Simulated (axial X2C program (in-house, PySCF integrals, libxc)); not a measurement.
**Relativistic diatomic calculation for HsF⁻**

System: HsF⁻, single determinant with Ω = 4. The distance is the PBE0 minimum at charge −1.
Method: expectation values, HF and Kohn-Sham, two-component X2C with atomic mean-field Coulomb and Gaunt terms, Hs dyall-acv3z, F dyall-av3z (cores contracted) (axial X2C program (in-house, PySCF integrals, libxc)).

**Input file**
```
{"zs": [108, 9], "q": -1, "bas": ["dyall-acv3z", "dyall-av3z"], "r0": 1.98, "levels": ["PBE0", "HF", "r2SCAN", "PBE50", "BP86"], "nst": 3}
```

The line is the task of a batch: nuclear charges, charge, bases, the levels to run, a first guess of the distance and further settings. This report covers the levels named above. The log is that of the reference distance.

Hardware: 1 thread of Arm Neoverse N1, 16 GiB of memory available, shared host.

The run was one of a batch that the task file lists, launched with:
```bash
python <driver script> task.json out
```

**Output**
```
two-component X2C + atomic mean field  PBE0
basis functions 284  fitting functions 1264  grid points 5078
iter        total energy     max residual
   1     -42868.773967909     6.95e+01
   2     -42870.929339415     6.78e+01
   3     -42872.479798151     6.62e+01
   4     -42874.144971273     5.38e+01
   5     -42875.900840643     1.64e+01
   6     -42876.010331107     6.28e+00
   7     -42876.240391570     1.17e+00
   8     -42876.275905619     1.20e+00
   9     -42876.345664651     7.52e-01
  10     -42876.352797729     6.15e-01
  11     -42876.358966876     3.86e-01
  12     -42876.361863319     1.29e-01
  13     -42876.363449766     9.19e-02
  14     -42876.364045110     5.05e-02
  15     -42876.364317968     3.79e-02
  16     -42876.364508123     1.67e-02
  17     -42876.364606982     1.36e-02
  18     -42876.364630946     8.70e-03
  19     -42876.364643593     1.14e-02
  20     -42876.364648443     5.08e-03
  21     -42876.364651106     6.43e-03
  22     -42876.364652901     3.04e-03
  23     -42876.364653680     1.28e-03
  24     -42876.364654005     1.26e-03
  25     -42876.364654203     1.16e-03
  26     -42876.364654277     5.02e-04
  27     -42876.364654309     8.87e-04
  28     -42876.364654328     2.59e-04
  29     -42876.364654336     2.32e-04
  30     -42876.364654339     1.37e-04
  31     -42876.364654340     6.12e-05
  32     -42876.364654341     5.41e-05
  33     -42876.364654341     2.59e-05
  34     -42876.364654342     6.59e-05
  35     -42876.364654342     6.08e-05
  36     -42876.364654342     2.26e-05
  37     -42876.364654342     1.66e-05
  38     -42876.364654342     1.27e-05
  39     -42876.364654342     5.42e-06
converged
one-electron -58235.05083540  Coulomb 15839.51231704  exact exchange -166.25745269  xc functional -512.74010397  nuclear repulsion 252.75687912  atomic mean-field constant -54.58545845
```

**Expectation values by level of theory**

```csv
quantity,PBE0,HF,r2SCAN,PBE50,BP86
effective field for an electron dipole moment (GV/cm),−152,84.5,−216,−190,−92.1
field gradient at the first nucleus (a.u.),−6.92,−16.4,−7.46,−10.2,−3.32
field gradient at the second nucleus (a.u.),0.943,0.829,0.883,0.926,0.989
"A∥/gI, first nucleus (MHz)",1370,2150,2130,1450,1200
"A∥/gI, second nucleus (MHz)",8.55,11.5,13.8,9.34,6.87
```

Each column comes from one determinant with 2 or more unpaired spinors, which can mix states, in a basis with contracted cores. The levels disagree widely: the effective field runs from −216 to 84.5 GV/cm and the field gradient at the first nucleus runs from −16.4 to −3.32 a.u. They may not all have settled in the same state, and these values aren't reliable properties of the molecule.

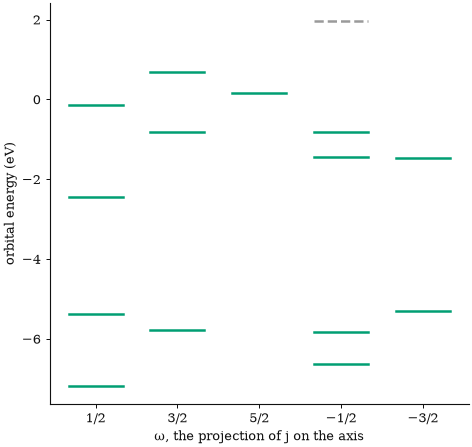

Fig. 1: Orbital energies (PBE0) near the frontier at 2.04 Å, filled (solid) and empty (dashed). The highest filled spinor (3/2; 94 % Hs d, 2 % F p) lies at 0.69 eV, the lowest empty one (−1/2; 100 % Hs p) at 1.95 eV. A filled level above zero is held only by the finite basis .

**Summary**

- outcome: converged; the levels of theory disagree widely; a filled level lies above zero
- wall time: 27 s
- peak memory: 0.57 GiB

**Notes**

The highest filled level (PBE0, up to 0.69 eV) lies above zero. That is common for anions, where the functional's self-interaction leaves the outer electrons unbound; only the finite basis holds them, so such levels depend on it.
